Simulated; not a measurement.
# Transmission past a defect: (4,1) C nanotube, vacancy of one C, part 2 of 5

Wanted: the relaxed defect and the transmission past it, beside the channels of the perfect wire.

DFT PBE, plane waves, PAW; relaxation of a wire's period (the session's first sound run).

So far. Step 2 (The relaxed wire): The cell's length comes to 6.501 Å with spin left out.

### Step 3. Bands of the perfect wire

This step: DFT PBE, plane waves, PAW; channels and complex bands of a perfect wire.

At the relaxed period the Bloch states of the perfect wire are found at each energy: those that move forward count the open channels, and those that decay describe how a disturbance dies away inside the wire itself. An energy step of 0.035 eV is under the 0.039 eV that the program asks for its thermal average at 300 K.

Contents of input.yaml:

```yaml
crystal:
  lattice:
    - [10.388, 0.0, 0.0]
    - [0.0, 10.378, 0.0]
    - [0.0, 0.0, 6.5008324045]
  atoms:
    - { symbol: C, position: [0.40933954, 0.657144128, 0.99876104] }
    - { symbol: C, position: [0.681276657, 0.499981485, 0.001232433] }
    - { symbol: C, position: [0.326738777, 0.446494002, 0.070193176] }
    - { symbol: C, position: [0.540329085, 0.67690504, 0.072662976] }
    - { symbol: C, position: [0.336642385, 0.578721075, 0.144095224] }
    - { symbol: C, position: [0.513524561, 0.319014888, 0.14162391] }
    - { symbol: C, position: [0.386946275, 0.358100108, 0.215527682] }
    - { symbol: C, position: [0.679248835, 0.47292257, 0.21305298] }
    - { symbol: C, position: [0.566235136, 0.668904861, 0.284476937] }
    - { symbol: C, position: [0.6130245, 0.358102658, 0.286957036] }
    - { symbol: C, position: [0.350197, 0.602221698, 0.35590148] }
    - { symbol: C, position: [0.663323254, 0.578729179, 0.358381523] }
    - { symbol: C, position: [0.36707619, 0.376555455, 0.427328617] }
    - { symbol: C, position: [0.459634331, 0.676901674, 0.429804984] }
    - { symbol: C, position: [0.318688599, 0.499980677, 0.501232433] }
    - { symbol: C, position: [0.590625716, 0.342818034, 0.49876104] }
    - { symbol: C, position: [0.459636172, 0.323057122, 0.572662976] }
    - { symbol: C, position: [0.67322648, 0.553468159, 0.570193176] }
    - { symbol: C, position: [0.486440695, 0.680947274, 0.64162391] }
    - { symbol: C, position: [0.663322871, 0.421241087, 0.644095224] }
    - { symbol: C, position: [0.320716421, 0.527039592, 0.71305298] }
    - { symbol: C, position: [0.613018981, 0.641862054, 0.715527682] }
    - { symbol: C, position: [0.386940756, 0.641859504, 0.786957036] }
    - { symbol: C, position: [0.433730121, 0.331057301, 0.784476937] }
    - { symbol: C, position: [0.336642002, 0.421232983, 0.858381523] }
    - { symbol: C, position: [0.649768256, 0.397740464, 0.85590148] }
    - { symbol: C, position: [0.540330926, 0.323060488, 0.929804984] }
    - { symbol: C, position: [0.632889066, 0.623406707, 0.927328617] }
kpoints:
  mp_grid: { grid: [1, 1, 13] }
scf:
  occupations: { method: fermi_dirac, width: 0.05 }
hamiltonian:
  xc: pbe
output:
  transmission:
    e_range: [-1.26, 1.26]
    de: 0.035
    kmesh: [1, 1]
    reduced_basis: true
    leads: [[0, 0]]
basis:
  ecutwfc: "350 eV"
```

Launch:

```bash
> dft run input.yaml --threads 4 --pin off --max-ram 16384MiB --backend cpu --events-out ev --progress --plain --runs-dir out
```

Numbers of over 12 decimals in the logs are rounded to 6 here.

The log of the run:

```text
Warning: basis.ecutwfc = 350 eV is below the records' recommended 420 eV, and the density's cutoff is lower with it unless basis.ecutrho_ratio is high enough to keep the records' density cutoff: compare with a run at a higher cutoff
[...]
Crystal: 28 atoms, lattice volume = 700.833 Å³
Basis set: ecut = 350 eV, 10419 PW (Γ)
Bands: 84, of which v1, the nominal top of the filled ones, is band 56 counted from 1 (55 counted from 0)
Symmetry: 2 space group operations
[...]
k-points: 7 of 13 (time reversal used)
[...]
SCF iter   1: F=—  HF=-7009.119561 eV  |F-HF|=—  |Δ(HF+E_count)|=         —  Δρ=6.83e-3  dr2=1.99e-1  ethr=1.77e-3  ⟨swp⟩=12.4  Hψ=3811  notcnv=0  defer=88
[...]
SCF iter   6: F=-7009.106599 eV  HF=-7009.106599 eV  |F-HF|=4.12e-8  |Δ(HF+E_count)|=   3.13e-6  Δρ=3.74e-6  dr2=8.36e-8  ethr=8.93e-11  ⟨swp⟩=23.3  Hψ=4357  notcnv=0
SCF 1 converged in 6 iterations: F = -7009.106599 eV  dr2 = 8.36e-8
[...]
transmission: 12 of 12 steps passed
SCF converged after 6 iterations
Free energy (F): -7009.106599 eV
[...]
Internal energy: -7009.082376 eV  (E = F + TS)
E sigma→0 (E₀):  -7009.094487 eV
Entropy (-TS):   -0.024223 eV (-0.865 meV/atom)
Fermi energy:    -0.784973 eV
[...]
--- Band table (eV; the first three rows and the last of 7) ---
  k-point 0: bands = [... 52 lower, -3.1945, -2.0834, -1.1377, -1.1370, 0.7361, 0.7436, 0.7772, 0.7785, ... 24 higher]
  k-point 1: bands = [... 52 lower, -3.1779, -2.1068, -1.4035, -0.8671, 0.2894, 0.5131, 0.7946, 1.0413, ... 24 higher]
  k-point 2: bands = [... 52 lower, -3.0660, -2.1734, -1.6599, -0.6040, -0.1649, 0.2432, 0.5305, 1.3059, ... 24 higher]
  k-point 6: bands = [... 52 lower, -2.5263, -2.5019, -1.4682, -1.1856, -1.0634, -0.9273, 0.7321, 1.0236, ... 24 higher]
--- Transmission ---
  basis      : 793 plane waves across, 12 finite elements along
  points     : 1, standing for a mesh of 1 x 1
  filling    : by the input's occupations and mesh, since the crystals that have channels conduct as metals do. If one of these is a semiconductor, that mesh has misplaced its level
  energies   : 73 from -1.260000 to 1.260000 eV about the Fermi level, 0.035000 eV apart; the leads are filled to 0.000000 eV, and channels, transmission and decay are at 0.000000 eV
  crystal 0  : C28, at the sites [0, 0], period 6.5008 Å: whole cells are its period
    offset         : up to 0.0000 Å between an atom of the period and one for which it stands
    filled         : 18.1 meV over the level at which it is neutral
    channels       : 4.000000e0 a spin
    conductance    : 2.8748e14 S/m² at 300 K; may be off by some 0.0 % by where its bands' edges are placed, 0.0 % from the distance to neutral
```

Elapsed: 13 min, on 4 threads of Arm Neoverse V1, shared host; peak memory 7.9 GiB; 46 min of CPU time.

In the SCF lines HF is the Harris–Foulkes energy and dr2 the Hartree energy of the density residual, in eV; the loop may stop once dr2 is under the threshold and the program's other checks hold. Hψ counts applications of the Hamiltonian.

This step gave:

```yaml
energy_at_zero_smearing: -7009.0945 eV
channels_at_the_energy_nearest_the_fermi_level_one_spin: 4
conductance_of_the_lead_as_this_run_defines_it: 4.000 G₀
band_gap: 0 eV
```

Open channels of the lead, one spin against energy, zero at the Fermi level:

```csv
energy (eV),"open channels of the lead, one spin"
-1.190,2
-1.015,2
-0.805,2
-0.595,2
-0.385,4
-0.210,4
0.000,4
0.210,4
0.385,4
0.595,2
0.805,2
1.015,4
1.190,4
```

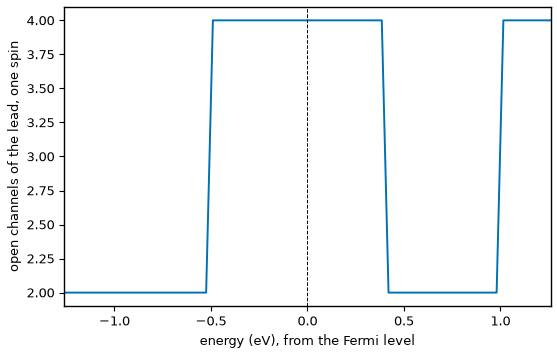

Open channels of the lead, one spin, plotted against energy.

The slowest values at each energy, most degenerate partners merged, listed up to 1.5 1/Å. Table of Im kz of the slowest decaying states by energy, zero at the Fermi level:

```csv
energy (eV),decay 1 (Å⁻¹),decay 2 (Å⁻¹),decay 3 (Å⁻¹),decay 4 (Å⁻¹)
-1.015,0.0872,0.241,0.349,0.430
-0.490,0.350,0.386,0.449,0.490
0.000,0.387,0.411,0.463,0.495
0.490,0.0430,0.392,0.429,0.472
1.015,0.372,0.440,0.478,0.495
```

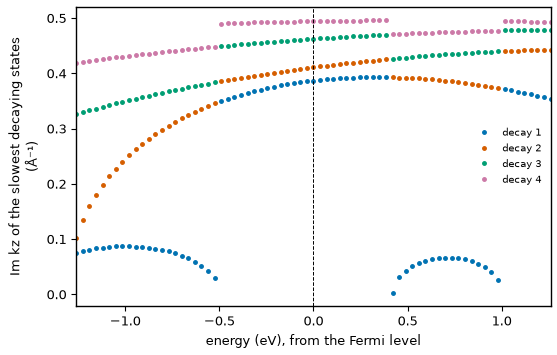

Im kz of the slowest decaying states, plotted against energy.

By hand: the program gives 2.8748 × 10^14 S/m² over the cell's cross-section of 107.81 Å² = 1.078 × 10^-18 m², so one cell conducts 3.099 × 10^-4 S. Divided by G0 = 2e²/h = 7.748 × 10^-5 S this is 4.00 G0, a resistance of 3.23 kΩ.

At the computed energy nearest the Fermi level there are 4 channels a spin, and the thermal average gives 4.00 G₀.

[end of part 2 of 5]

[Logs are printed without paths, hosts, clocks, repeated set-up lines and the standing remarks that a program may print on its own settings, such as how far it seeks lower states.]

[Hosts, paths, dates, database ids (printed as entryN), source tags and the programs' standing remarks are cut or masked in the printed files.]
